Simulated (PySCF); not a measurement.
# Geometry relaxation of C₃H₄O₂ (charge +1)

The run: geometry relaxation of C₃H₄O₂, charge +1, multiplicity 2, SMILES O=CCC=[O+]. Method and program: PBE0-D3(BJ)/ma-def2-SVP geometry optimisation, gas phase (PySCF 2.14.0).

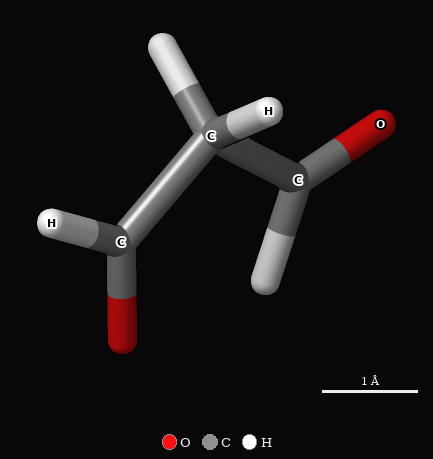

*The structure as given in the input (stick view, seen at a tilt).*

### Input
```
{"job": {"xc": "PBE0", "basis": "ma-def2-SVP", "d3": "d3bj", "grid": 1, "kind": "geom"}, "charge": 1, "multiplicity": 2}
O      2.293769    -0.531924     0.078660
C      1.137928    -0.510054     0.228800
C      0.134663     0.463971    -0.392405
C     -1.208632     0.063789     0.116840
O     -1.383230    -0.845725     0.857903
H      0.530230    -1.227777     0.881537
H      0.199030     0.422584    -1.489544
H      0.396673     1.497694    -0.123271
H     -2.045519     0.693636    -0.257680
```

The first line tells a small driver script what to run in PySCF; the rest is the geometry in Å.

Machine: 1 CPU thread, shared host.

Launched with:
```bash
OMP_NUM_THREADS=1 python <driver script> task.json out
```

### The program's output
```
step   0  E = -266.30255241  max force = 0.026222
step   1  E = -266.30422769  max force = 0.001567
step   2  E = -266.30428420  max force = 0.000605
step   3  E = -266.30428735  max force = 0.000281
optimisation converged
```

### Trajectory as extended XYZ (Å, eV, eV/Å), 4 frames, from step=0 to step=3
```
9
Properties=species:S:1:pos:R:3:forces:R:3 step=0 energy=-7246.46155
O     2.2938   -0.5319    0.0787    0.8495   0.0296  -0.1455
C     1.1379   -0.5101    0.2288   -1.3484   0.1101   0.1090
C     0.1347    0.4640   -0.3924    0.8060   0.0647  -0.1619
C    -1.2086    0.0638    0.1168   -0.0327   0.5396  -0.4171
O    -1.3832   -0.8457    0.8579   -0.0086  -0.6686   0.5137
H     0.5302   -1.2278    0.8815    0.0913  -0.3898   0.2951
H     0.1990    0.4226   -1.4895   -0.0533  -0.0093  -0.2786
H     0.3967    1.4977   -0.1233   -0.0010   0.2721   0.0810
H    -2.0455    0.6936   -0.2577   -0.3027   0.0516   0.0043
9
Properties=species:S:1:pos:R:3:forces:R:3 step=1 energy=-7246.50714
O     2.2687   -0.5583    0.1190   -0.0489   0.0046   0.0089
C     1.0992   -0.5200    0.2514    0.0791  -0.0765   0.0397
C     0.1654    0.4808   -0.4047   -0.0366   0.0258  -0.0094
C    -1.2076    0.0837    0.0875   -0.0414  -0.0333   0.0394
O    -1.3644   -0.8440    0.8275   -0.0462   0.0237  -0.0202
H     0.5077   -1.2645    0.9151    0.0531   0.0806  -0.0714
H     0.2371    0.4361   -1.5091    0.0138  -0.0133   0.0085
H     0.4235    1.5198   -0.1208    0.0095  -0.0128   0.0107
H    -2.0787    0.6895   -0.2646    0.0174   0.0011  -0.0062
9
Properties=species:S:1:pos:R:3:forces:R:3 step=2 energy=-7246.50868
O     2.2722   -0.5478    0.1224   -0.0028   0.0027   0.0053
C     1.1025   -0.5230    0.2579   -0.0032   0.0208  -0.0251
C     0.1652    0.4785   -0.3986    0.0174  -0.0120   0.0138
C    -1.2140    0.0825    0.0805   -0.0311  -0.0105   0.0163
O    -1.3898   -0.8449    0.8145    0.0122   0.0221  -0.0266
H     0.5225   -1.2702    0.9138   -0.0010  -0.0180   0.0130
H     0.2461    0.4357   -1.5023    0.0009   0.0024   0.0051
H     0.4226    1.5156   -0.1076   -0.0026  -0.0048  -0.0009
H    -2.0738    0.6987   -0.2835    0.0101  -0.0027  -0.0009
9
Properties=species:S:1:pos:R:3:forces:R:3 step=3 energy=-7246.50876
O     2.2725   -0.5410    0.1373    0.0078   0.0038   0.0046
C     1.1017   -0.5220    0.2654   -0.0145  -0.0004  -0.0098
C     0.1674    0.4795   -0.3935    0.0023   0.0002   0.0073
C    -1.2171    0.0796    0.0694    0.0125   0.0053  -0.0007
O    -1.3997   -0.8518    0.7955    0.0019  -0.0031  -0.0049
H     0.5226   -1.2759    0.9138   -0.0031  -0.0091   0.0058
H     0.2586    0.4427   -1.4964    0.0009   0.0032   0.0006
H     0.4199    1.5155   -0.0950   -0.0030  -0.0006  -0.0006
H    -2.0717    0.6989   -0.3006   -0.0047   0.0006  -0.0024
```

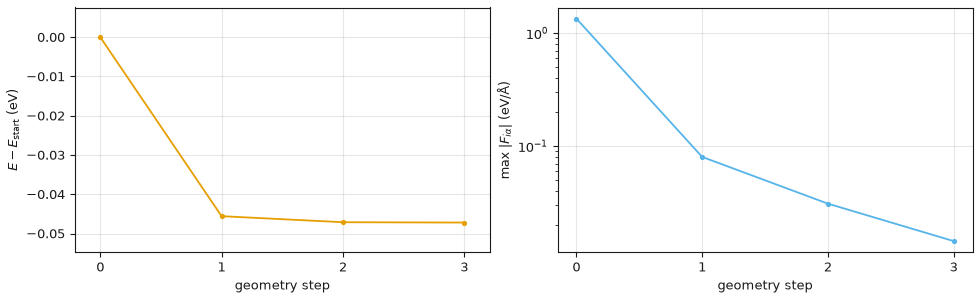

*Progress of the relaxation, step by step (steps are counted from 0).*

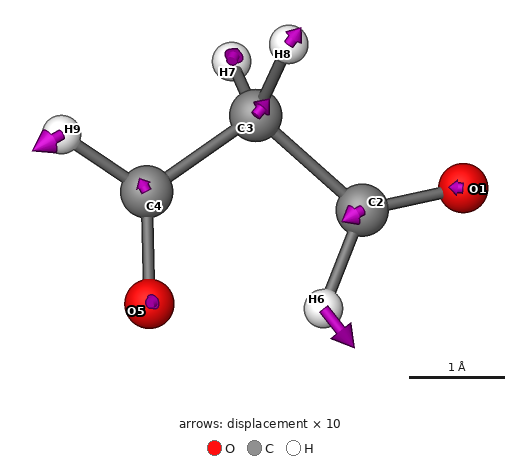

*The starting structure with the displacements as pink arrows, magnified 10 times (ball-and-stick view, seen at a tilt). The two geometries are laid on each other by the best rigid fit.*

After 3 geometry steps the energy has fallen by 0.047 eV. Largest force component: 1.3 eV/Å at the start, 0.015 eV/Å at the end. The largest move after the best rigid fit is that of H6, 0.054 Å. Largest moves by element: H 0.054 Å, C 0.028 Å, O 0.016 Å. Among the contacts that change: C3–C4 1.491 → 1.514 Å, O1–C2 1.166 → 1.178 Å, C2–C3 1.530 → 1.520 Å, C4–O5 1.186 → 1.195 Å. Among the angles that change: C3–C2–H6 106.4° → 111.5°, C3–C4–H9 114.3° → 116.8°, O1–C2–H6 126.0° → 123.4°. (Atoms are counted from 1 in the order of the input.)

### Summary

```tsv
quantity	value
outcome	converged
total energy	−266.304287 hartree
⟨S²⟩	0.759
point group	Cs
wall time	25 s
peak memory	0.48 GiB
```

Hardware: one thread of Arm Neoverse V1. The machine was shared with other jobs.
